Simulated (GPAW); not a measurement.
# Calculation of the molecule and its ions, with input and output: CH4FSSi (part 1 of 3)

The run: calculation of the molecule and its ions of CH4FSSi, multiplicity 2, SMILES C[Si](F)S. Method and program: RPBE/dzp, UKS, scalar-relativistic datasets (GPAW 26.7.0).

The geometry comes from this level: GFN2-xTB.

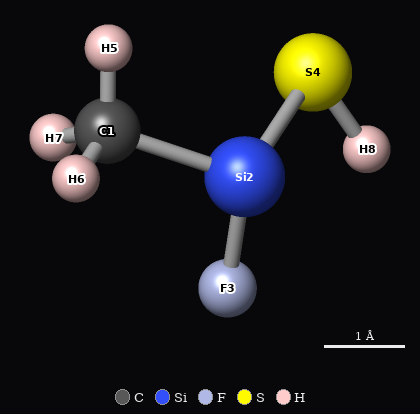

The structure (ball-and-stick view, seen at a tilt; atoms are numbered from 1 in the order of the input). Bond lengths as drawn: C–H 1.08 to 1.09 Å, C–Si 1.89 Å, F–Si 1.63 Å, H–S 1.32 Å and S–Si 2.17 Å.

The input (run.py)
```python
from ase import Atoms
from gpaw import GPAW

# Set up the molecule
mol = Atoms(['C', 'Si', 'F', 'S', 'H', 'H', 'H', 'H'],
    positions=[[ -0.172600,   1.272220,  -0.043430],
               [  0.699770,  -0.388120,  -0.292450],
               [  1.278400,  -0.816280,   1.172670],
               [ -0.723860,  -1.967910,  -0.741130],
               [ -0.797700,   1.514760,  -0.895560],
               [  0.541740,   2.077010,   0.095380],
               [ -0.804330,   1.222830,   0.841760],
               [ -0.021420,  -2.914500,  -0.137230]])
mol.center(vacuum=4.5)

energies = {}
for name, charge, unpaired in [('neutral', 0, 1), ('oxidised', 1, 0)]:
    mol.set_initial_magnetic_moments([unpaired / len(mol)] * len(mol))
    calc = GPAW(mode='lcao',
                basis='dzp',
                h=0.22,
                xc='RPBE',
                charge=charge,
                occupations={'name': 'fermi-dirac', 'width': 0.01, 'fixmagmom': unpaired > 0},
                maxiter=100,
                symmetry='off',
                txt='-')
    mol.calc = calc
    energies[name] = mol.get_potential_energy()
    print(f'{name:10} {energies[name]:12.5f} eV')

ip = energies['oxidised'] - energies['neutral']
print(f'Vertical IP             {ip:.3f} eV')
```

Machine: 1 thread of Arm Neoverse V2, 24 GiB of memory available, shared host.

Run as:
```bash
python3 run.py
```

Log
```
__  _  _
 | _ |_)|_||  |
 |__||  | ||/\| - 26.7.0

units:  Angstrom and eV
cores:  1
OpenMP: False

Versions:
  Python: 3.12.14
  ASE:    3.29.0
  Numpy:  2.5.5
  Scipy:  1.18.1
  Libxc:  7.0.0

        _gpaw.cpython-312-aarch64-linux-gnu.so

Input parameters:
  mode=LCAO(),
  basis={'default': 'dzp'},
  charge=0.0,
  h=0.22,
  maxiter=100,
  occupations=Occupations(name='fermi-dirac', width=0.01, fixmagmom=True),
  symmetry=Symmetry(point_group=False, time_reversal=False),
  xc=XC(name='RPBE')
          .--------------------------.
         /|                          |
        / |                          |
       /  |                          |
      /   |                          |
     /    |                          |
    /     |                          |
   /      |                          |
  /       |                          |
 *        |                          |
 |        |       H  F               |
 |        |        C                 |
 |        |       H Si               |
 |        |      H                   |
 |        .-----S--------------------.
 |       /                          /
 |      /                          /
 |     /                          /
 |    /                          /
 |   /                          /
 |  /                          /
 | /                          /
 |/                          /
 *--------------------------*

Atoms  # Å, Bohr magnetons
|   | symbol |        x |        y |        z |    initial magnetic moments |
|---|--------|----------|----------|----------|-----------------------------|
| 0 |      C | 5.131730 | 8.686720 | 5.352130 | ( 0.0000,  0.0000,  0.1250) |
| 1 |     Si | 6.004100 | 7.026380 | 5.103110 | ( 0.0000,  0.0000,  0.1250) |
| 2 |      F | 6.582730 | 6.598220 | 6.568230 | ( 0.0000,  0.0000,  0.1250) |
| 3 |      S | 4.580470 | 5.446590 | 4.654430 | ( 0.0000,  0.0000,  0.1250) |
| 4 |      H | 4.506630 | 8.929260 | 4.500000 | ( 0.0000,  0.0000,  0.1250) |
| 5 |      H | 5.846070 | 9.491510 | 5.490940 | ( 0.0000,  0.0000,  0.1250) |
| 6 |      H | 4.500000 | 8.637330 | 6.237320 | ( 0.0000,  0.0000,  0.1250) |
| 7 |      H | 5.282910 | 4.500000 | 5.258330 | ( 0.0000,  0.0000,  0.1250) |

Unit cell  # Å
| periodic |         x |         y |         z |   lengths |    angles |
|----------|-----------|-----------|-----------|-----------|-----------|
|       no | 11.082730 |  0.000000 |  0.000000 | 11.082730 | 90.000000 |
|       no |  0.000000 | 13.991510 |  0.000000 | 13.991510 | 90.000000 |
|       no |  0.000000 |  0.000000 | 11.068230 | 11.068230 | 90.000000 |

Number of symmetries: 1
Symmetry operations  # r_c * U_cc + t_c -> r_c
|   | kind |            matrix            |
|---|------|------------------------------|
| 0 |  E   |  1, 0, 0,  0, 1, 0,  0, 0, 1 |

BZ-sampling:
  Number of BZ points: 1
  Number of IBZ points: 1

  Monkhorst-Pack size: [1, 1, 1]
  Monkhorst-Pack shift: [0, 0, 0]

K-points  # in reciprocal-cell coordinates
|   |                                coordinates |     weight |
|---|--------------------------------------------|------------|
| 0 | (  0.00000000,   0.00000000,   0.00000000) | 1.00000000 |

basis functions: 72
Spin-components: 2 (collinear spins)
Bands:           20
Projectors:      32
Spin-degeneracy: 1
Datatype:        <class 'float'>

  Storage: CPU
  Wave functions: 23_040 bytes (23_040 per core)

Parallelization:
  kpt:    1
  domain: 1
  band:   1

Density:
  Valence electrons: 25.0
  Components: 2
  Grid points: [52 64 52]
  Charge: 0.0  # |e|

Potential:
  Grid points: [52 64 52]

species:
  C:
    name:    Carbon
    Z:       6.0
    valence: 4
    core:    2
    charge:  0.0  # [|e|]
    file:    C.RPBE.gz
    compensation charges:
      type: gauss
      rc: 0.20  # [Å]
      lmax: 2
    cutoffs:
      filter: 1.14  # [Å]
      core: 1.14  # [Å]
    projectors
    | kind |    occ | energy [eV] | rcut [Å] |
    |------|--------|-------------|----------|
    |   2s |  2.000 |     -13.815 |    0.635 |
    |   2p |  2.000 |      -5.254 |    0.635 |
    |    s |        |      13.396 |    0.635 |
    |    p |        |      21.957 |    0.635 |
    |    d |        |       0.000 |    0.635 |

    LCAO basis set for C:
      Name: dzp
      File: C.dzp.basis.gz
      Number of radial functions: 5
      Number of spherical harmonics: 13
        l=0, rc=5.5469 Bohr: 2s-sz confined orbital
        l=1, rc=6.6719 Bohr: 2p-sz confined orbital
        l=0, rc=3.0312 Bohr: 2s-dz split-valence wave
        l=1, rc=3.7500 Bohr: 2p-dz split-valence wave
        l=2, rc=6.6719 Bohr: d-type Gaussian polarization
      Number of RI-basis functions 0

  Si:
    name:    Silicon
    Z:       14.0
    valence: 4
    core:    10
    charge:  0.0  # [|e|]
    file:    Si.RPBE.gz
    compensation charges:
      type: gauss
      rc: 0.33  # [Å]
      lmax: 2
    cutoffs:
      filter: 1.86  # [Å]
      core: 2.06  # [Å]
    projectors
    | kind |    occ | energy [eV] | rcut [Å] |
    |------|--------|-------------|----------|
    |   3s |  2.000 |     -10.793 |    1.058 |
    |   3p |  2.000 |      -4.075 |    1.058 |
    |    s |        |      16.418 |    1.058 |
    |    p |        |      23.136 |    1.058 |
    |    d |        |       0.000 |    1.058 |

    LCAO basis set for Si:
      Name: dzp
      File: Si.dzp.basis.gz
      Number of radial functions: 5
      Number of spherical harmonics: 13
        l=0, rc=6.8594 Bohr: 3s-sz confined orbital
        l=1, rc=9.0625 Bohr: 3p-sz confined orbital
        l=0, rc=3.8906 Bohr: 3s-dz split-valence wave
        l=1, rc=5.2344 Bohr: 3p-dz split-valence wave
        l=2, rc=9.0625 Bohr: d-type Gaussian polarization
      Number of RI-basis functions 0

  F:
    name:    Fluorine
    Z:       9.0
    valence: 7
    core:    2
    charge:  0.0  # [|e|]
    file:    F.RPBE.gz
    compensation charges:
      type: gauss
      rc: 0.20  # [Å]
      lmax: 2
    cutoffs:
      filter: 1.14  # [Å]
      core: 0.74  # [Å]
    projectors
    | kind |    occ | energy [eV] | rcut [Å] |
    |------|--------|-------------|----------|
    |   2s |  2.000 |     -29.979 |    0.635 |
    |   2p |  5.000 |     -11.057 |    0.635 |
    |    s |        |      -2.768 |    0.635 |
    |    p |        |      16.154 |    0.635 |
    |    d |        |       0.000 |    0.635 |

    LCAO basis set for F:
      Name: dzp
      File: F.dzp.basis.gz
      Number of radial functions: 5
      Number of spherical harmonics: 13
        l=0, rc=3.8594 Bohr: 2s-sz confined orbital
        l=1, rc=4.8750 Bohr: 2p-sz confined orbital
        l=0, rc=2.0156 Bohr: 2s-dz split-valence wave
        l=1, rc=2.6094 Bohr: 2p-dz split-valence wave
        l=2, rc=4.8750 Bohr: d-type Gaussian polarization
      Number of RI-basis functions 0

  S:
    name:    Sulfur
    Z:       16.0
    valence: 6
    core:    10
    charge:  0.0  # [|e|]
    file:    S.RPBE.gz
    compensation charges:
      type: gauss
      rc: 0.24  # [Å]
      lmax: 2
    cutoffs:
      filter: 1.77  # [Å]
      core: 1.66  # [Å]
    projectors
    | kind |    occ | energy [eV] | rcut [Å] |
    |------|--------|-------------|----------|
    |   3s |  2.000 |     -17.247 |    0.974 |
    |   3p |  4.000 |      -6.991 |    0.979 |
    |    s |        |       9.964 |    0.974 |
    |    p |        |      20.220 |    0.979 |
    |    d |        |       0.000 |    0.900 |

    LCAO basis set for S:
      Name: dzp
      File: S.dzp.basis.gz
      Number of radial functions: 5
      Number of spherical harmonics: 13
        l=0, rc=5.5156 Bohr: 3s-sz confined orbital
        l=1, rc=6.9375 Bohr: 3p-sz confined orbital
        l=0, rc=3.0469 Bohr: 3s-dz split-valence wave
        l=1, rc=3.9375 Bohr: 3p-dz split-valence wave
        l=2, rc=6.9375 Bohr: d-type Gaussian polarization
      Number of RI-basis functions 0

  H:
    name:    Hydrogen
    Z:       1.0
    valence: 1
    core:    0
    charge:  0.0  # [|e|]
    file:    H.RPBE.gz
    compensation charges:
      type: gauss
      rc: 0.15  # [Å]
      lmax: 2
    cutoffs:
      filter: 0.85  # [Å]
      core: 0.53  # [Å]
    projectors
    | kind |    occ | energy [eV] | rcut [Å] |
    |------|--------|-------------|----------|
    |   1s |  1.000 |      -6.572 |    0.476 |
    |    s |        |      20.639 |    0.476 |
    |    p |        |       0.000 |    0.476 |

    LCAO basis set for H:
      Name: dzp
      File: H.dzp.basis.gz
      Number of radial functions: 3
      Number of spherical harmonics: 5
        l=0, rc=6.4219 Bohr: 1s-sz confined orbital
        l=0, rc=3.6094 Bohr: 1s-dz split-valence wave
        l=1, rc=6.4219 Bohr: p-type Gaussian polarization
      Number of RI-basis functions 0

Reference energy: -22547.560108  # eV

eigensolver:
  <gpaw.new.lcao.eigensolver.LCAOEigensolver object at 0xe77c9d832240>
density mixing:
  MSR1-Mixer
  Pratt-step length: 0.05
  Maximum mixing coefficient: 0.75
  Old densities: 10
  SVD Regularization: 0.005
  Good broyden scale: 1.0
  Trust region scale: 1.0
  Backstep threshold: 4.0
  History deletion threshold: 6.0
  Fourier metric: weight=20.0, sigma=0.015

occupation numbers:
  Fixed magnetic moment: 1.000
  Fermi-Dirac:
    width: 0.0100  # eV

FastPoissonSolver using
    Stencil: 6*3+1=19 point O(h^6) finite-difference Laplacian
    FFT axes: []
    FST axes: [np.int64(0), np.int64(2), np.int64(1)]

xc functional:
  name: RPBE with 2 nearest neighbor stencil
interpolation: tri-quintic # 5. degree polynomial

          .--------------------------.
         /|                          |
        / |                          |
       /  |                          |
      /   |                          |
     /    |                          |
    /     |                          |
   /      |                          |
  /       |                          |
 *        |                          |
 |        |       H  F               |
 |        |        C                 |
 |        |       H Si               |
 |        |      H                   |
 |        .-----S--------------------.
 |       /                          /
 |      /                          /
 |     /                          /
 |    /                          /
 |   /                          /
 |  /                          /
 | /                          /
 |/                          /
 *--------------------------*

Atoms  # Å, Bohr magnetons
|   | symbol |        x |        y |        z |    initial magnetic moments |
|---|--------|----------|----------|----------|-----------------------------|
| 0 |      C | 5.131730 | 8.686720 | 5.352130 | ( 0.0000,  0.0000,  0.1250) |
| 1 |     Si | 6.004100 | 7.026380 | 5.103110 | ( 0.0000,  0.0000,  0.1250) |
| 2 |      F | 6.582730 | 6.598220 | 6.568230 | ( 0.0000,  0.0000,  0.1250) |
| 3 |      S | 4.580470 | 5.446590 | 4.654430 | ( 0.0000,  0.0000,  0.1250) |
| 4 |      H | 4.506630 | 8.929260 | 4.500000 | ( 0.0000,  0.0000,  0.1250) |
| 5 |      H | 5.846070 | 9.491510 | 5.490940 | ( 0.0000,  0.0000,  0.1250) |
| 6 |      H | 4.500000 | 8.637330 | 6.237320 | ( 0.0000,  0.0000,  0.1250) |
| 7 |      H | 5.282910 | 4.500000 | 5.258330 | ( 0.0000,  0.0000,  0.1250) |

Unit cell  # Å
| periodic |         x |         y |         z |   lengths |    angles |
|----------|-----------|-----------|-----------|-----------|-----------|
|       no | 11.082730 |  0.000000 |  0.000000 | 11.082730 | 90.000000 |
|       no |  0.000000 | 13.991510 |  0.000000 | 13.991510 | 90.000000 |
|       no |  0.000000 |  0.000000 | 11.068230 | 11.068230 | 90.000000 |

Number of symmetries: 1
Symmetry operations  # r_c * U_cc + t_c -> r_c
|   | kind |            matrix            |
|---|------|------------------------------|
| 0 |  E   |  1, 0, 0,  0, 1, 0,  0, 0, 1 |

BZ-sampling:
  Number of BZ points: 1
  Number of IBZ points: 1

  Monkhorst-Pack size: [1, 1, 1]
  Monkhorst-Pack shift: [0, 0, 0]

K-points  # in reciprocal-cell coordinates
|   |                                coordinates |     weight |
|---|--------------------------------------------|------------|
| 0 | (  0.00000000,   0.00000000,   0.00000000) | 1.00000000 |

basis functions: 72
Spin-components: 2 (collinear spins)
Bands:           20
Projectors:      32
Spin-degeneracy: 1
Datatype:        <class 'float'>

  Storage: CPU
  Wave functions: 23_040 bytes (23_040 per core)

Parallelization:
  kpt:    1
  domain: 1
  band:   1

Density:
  Valence electrons: 25.0
  Components: 2
  Grid points: [52 64 52]
  Charge: 0.0  # |e|

Potential:
  Grid points: [52 64 52]
```

The GPAW run behind this (8 atoms in its input) took 18 s of wall time on one thread of Arm Neoverse V2. The machine was shared, so the time is rough.
